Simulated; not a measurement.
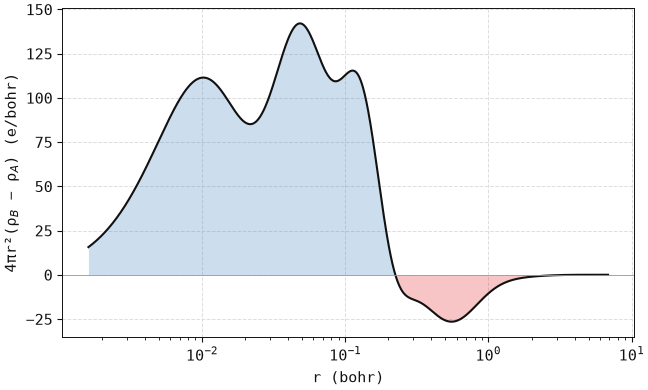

Two nuclei with the same 29 electrons, [Ar] 3d10 4s1 (high spin), were computed: Cf⁶⁹⁺; Ga²⁺. Theory: non-relativistic Kohn-Sham, PBE, spin-polarised, spherical densities, point nucleus (computed with the in-house radial solver).

The plot shows the radial density of run B less that of run A; on the logarithmic r axis, areas aren't charges.

Question: Which run is A and which is B? Where does the charge move?

Answer: A is Ga²⁺; B is Cf⁶⁹⁺. B holds 19 electrons more than A where the difference is positive (most at r = 0.048 bohr) and 19 electrons fewer where it is negative (most at r = 0.55 bohr), with no net change. The larger nuclear charge draws every shell in.

Of two timed runs behind this, the shorter needed 0.21 s of wall time and the longer 0.25 s, on one thread (processor not recorded).
